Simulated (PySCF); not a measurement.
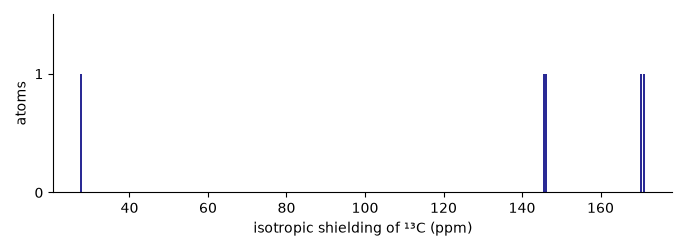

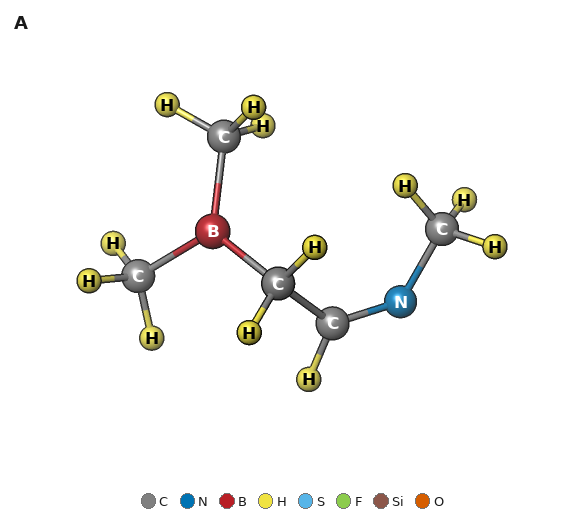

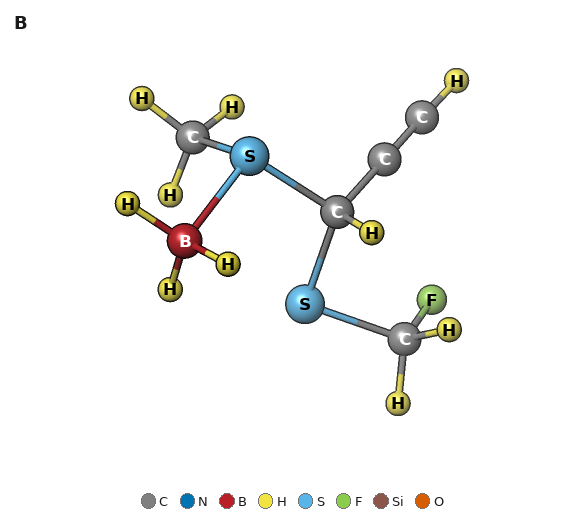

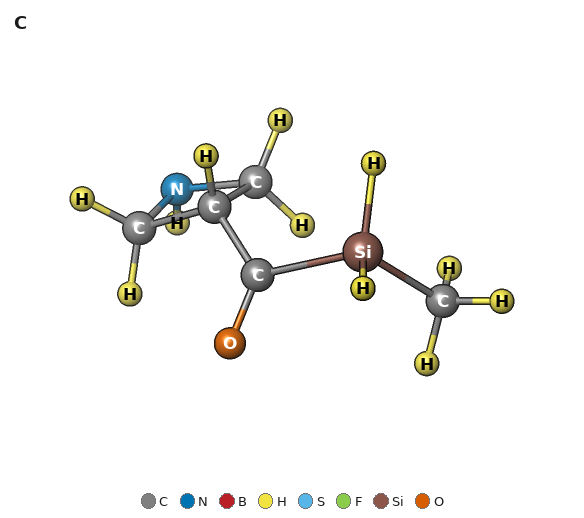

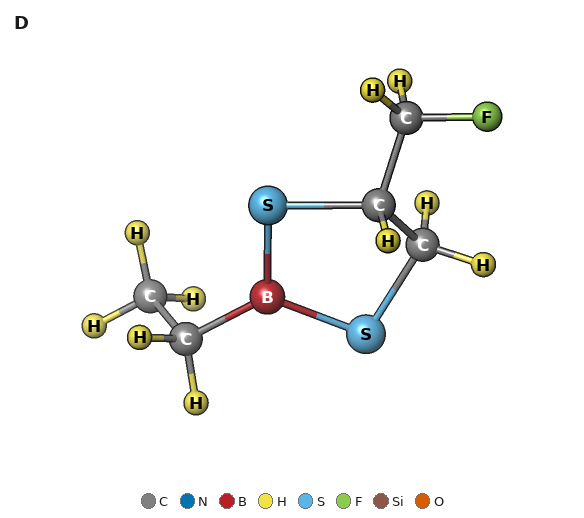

The sticks are computed shieldings of one of the molecules, for one fixed geometry (GFN2-xTB) with near-equal lines merged to their mean. Low shielding means a high chemical shift. Method: GIAO PBE0/pcSseg-1 NMR shielding, non-relativistic, gas phase (PySCF 2.14.0).

**Which molecule gives this pattern?**

A, `C/N=C\CB(C)C`. Its 5 C atoms give lines at 27.7, 145.5, 146.1, 170.2, 171.1 ppm.

The geometry is semi-empirical. Around B, Si such bond lengths and angles can be off by a tenth of an ångström or more and by several degrees, and values that hang on the shape move with them.

Timing: 4 timed runs behind this (PBE0/pcSseg-1 NMR shielding; inputs of 19 atoms) took 34 to 54 s of wall time each, on one thread of Arm Neoverse V1 or Arm Neoverse V2. The hosts were shared with other jobs, which can slow a run.
